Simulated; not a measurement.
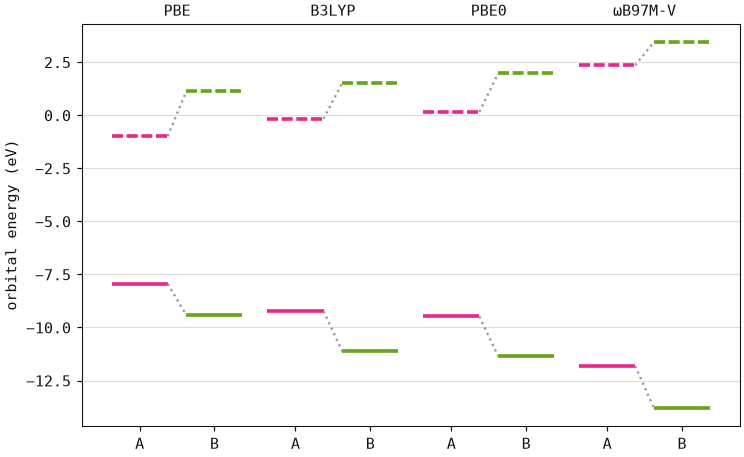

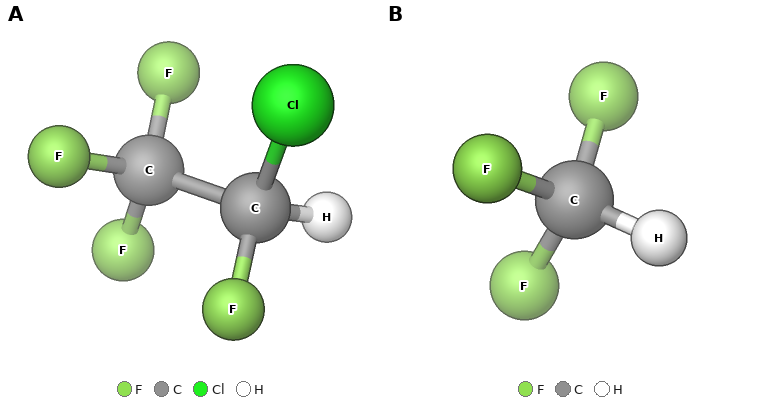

One change: A, C₂HClF₄ (SMILES F[C@H](Cl)C(F)(F)F), becomes B, CHF₃ (SMILES FC(F)F). CHClF (bound through C) on C is replaced by H. HOMO (solid) and LUMO (dashed) computed in def2-TZVPP at PBE0-D4/def2-TZVP geometries, both minima by their frequencies, gas phase. Empty levels above zero depend strongly on the basis.

Q: What does the change do to HOMO and LUMO?

A: PBE: the HOMO falls by 1.48 eV, the LUMO rises by 2.12 eV, and the separation goes from 6.96 to 10.56 eV. B3LYP: the HOMO falls by 1.88 eV, the LUMO rises by 1.69 eV, and the separation goes from 9.07 to 12.64 eV. PBE0: the HOMO falls by 1.86 eV, the LUMO rises by 1.81 eV, and the separation goes from 9.64 to 13.31 eV. ωB97M-V: the HOMO falls by 1.99 eV, the LUMO rises by 1.10 eV, and the separation goes from 14.16 to 17.25 eV.

Q: Do the functionals agree on the effect?

A: They agree on the direction for both levels; the HOMO shift lies between −1.99 and −1.48 eV and the LUMO shift between 1.10 and 2.12 eV, while the separations themselves differ by up to 7.2 eV between functionals.
